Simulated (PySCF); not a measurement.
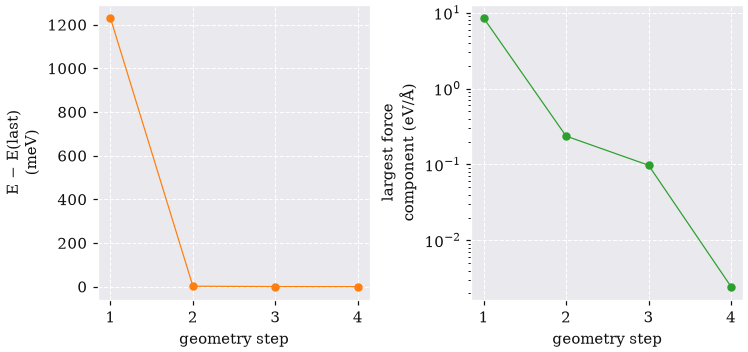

History of a geometry optimisation. The start has point group D∞h, which is kept. A held symmetry can leave a saddle point.

- system: RhO2- molecule (charge −1), multiplicity 5
- method: PySCF, UKS-based B3LYP, Rh def2-SVPD with ECP28, O def2-SVPD; non-relativistic Hamiltonian with scalar-relativistic core potentials; density fitting

Q: How did it end, and what did it gain?

A: The optimisation met its thresholds at geometry 4, counting the start as the first. The energy fell by about 1200 meV from the first step to the last. The largest force component goes from about 8.5 eV/Å at the start to 2.5 × 10⁻³ eV/Å at the end.

The PySCF run behind this (3 atoms in its input) took 3.7 s of wall time on 4 threads (processor not recorded).
